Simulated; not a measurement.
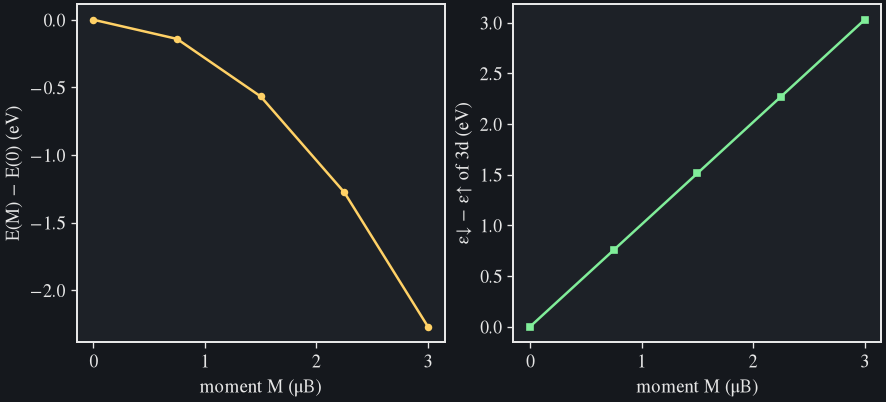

For Co²⁺ in [Ar] 3d7, the spin moment of the 3d shell is fixed at a series of values. Theory: non-relativistic Kohn-Sham, PBE, spin-polarised, spherical densities, point nucleus (computed with the in-house radial solver). The plot shows the energy and the exchange splitting.

What is the spin-polarisation energy, and which exchange integral follows?

The energy falls with the moment, to −2.27 eV at M = 3 μB, the largest moment run, in line with Hund's first rule (at fractional spins the functional's fractional-spin error adds to the fall). A fit E = −I M²/4 gives an exchange integral I of about 1.0 eV, and the exchange splitting grows nearly in proportion to M, to 3.03 eV (1.0 eV per μB).

Cost: 5 timed runs behind this needed 0.12 to 0.13 s of wall time each (median 0.12 s), on one thread (processor not recorded).
